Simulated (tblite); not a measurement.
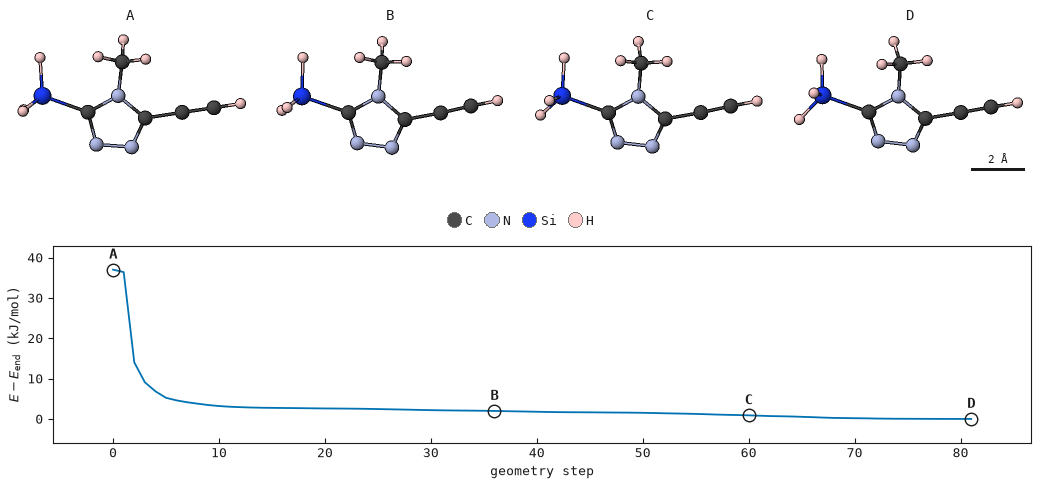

Frames of a relaxation of C₅H₇N₃Si, marked on the history of the run. Style: ball-and-stick. Shown at a tilt.

Computed with tblite 0.8.0, GFN2-xTB geometry optimisation, gas phase. 

What happens along the run?

An H atom moves most after the best rigid fit: 0.83 Å. By element the largest moves are H 0.83 Å, N 0.27 Å, C 0.15 Å, Si 0.08 Å. Some distances before and after: C–N 1.362 → 1.312 Å, H–Si 1.493 → 1.453 Å, C–C 1.237 → 1.201 Å, C–Si 1.836 → 1.871 Å. Among the angles between lasting bonds that change: H–Si–H 104.4° → 112.3°, C–Si–H 113.4° → 107.5°, N–C–H 114.4° → 109.0°. Among other motions, torsion angles change about C–Si by about 35°. The energy falls by 37.0 kJ/mol in 81 geometry steps. From step 0 to 36: an H atom moves most (0.23 Å), energy −35.0 kJ/mol. From step 36 to 60: an H atom moves most (0.29 Å), energy −1.09 kJ/mol. From step 60 to 81: H atoms move most (0.33 Å), energy −0.89 kJ/mol.

```json
{"step": "0", "E − E(0), kJ/mol": "0.00"}
{"step": "1", "E − E(0), kJ/mol": "-0.61"}
{"step": "2", "E − E(0), kJ/mol": "-22.99"}
{"step": "3", "E − E(0), kJ/mol": "-27.93"}
{"step": "4", "E − E(0), kJ/mol": "-30.17"}
{"step": "5", "E − E(0), kJ/mol": "-31.78"}
{"step": "6", "E − E(0), kJ/mol": "-32.42"}
{"step": "7", "E − E(0), kJ/mol": "-32.88"}
{"step": "8", "E − E(0), kJ/mol": "-33.23"}
{"step": "9", "E − E(0), kJ/mol": "-33.57"}
{"step": "10", "E − E(0), kJ/mol": "-33.81"}
{"step": "14", "E − E(0), kJ/mol": "-34.23"}
{"step": "17", "E − E(0), kJ/mol": "-34.32"}
{"step": "21", "E − E(0), kJ/mol": "-34.43"}
{"step": "25", "E − E(0), kJ/mol": "-34.56"}
{"step": "29", "E − E(0), kJ/mol": "-34.78"}
{"step": "32", "E − E(0), kJ/mol": "-34.90"}
{"step": "36", "E − E(0), kJ/mol": "-35.03"}
{"step": "40", "E − E(0), kJ/mol": "-35.23"}
{"step": "44", "E − E(0), kJ/mol": "-35.36"}
{"step": "47", "E − E(0), kJ/mol": "-35.41"}
{"step": "51", "E − E(0), kJ/mol": "-35.54"}
{"step": "55", "E − E(0), kJ/mol": "-35.76"}
{"step": "59", "E − E(0), kJ/mol": "-36.05"}
{"step": "62", "E − E(0), kJ/mol": "-36.30"}
{"step": "66", "E − E(0), kJ/mol": "-36.57"}
{"step": "70", "E − E(0), kJ/mol": "-36.83"}
{"step": "74", "E − E(0), kJ/mol": "-36.96"}
{"step": "77", "E − E(0), kJ/mol": "-36.99"}
{"step": "81", "E − E(0), kJ/mol": "-37.01"}
```

Run time: the GFN2-xTB geometry optimisation behind this (16 atoms in its input) took 0.58 s of wall time on one thread of Arm Neoverse V1, with a peak memory of 0.18 GiB. The host was shared with other jobs.
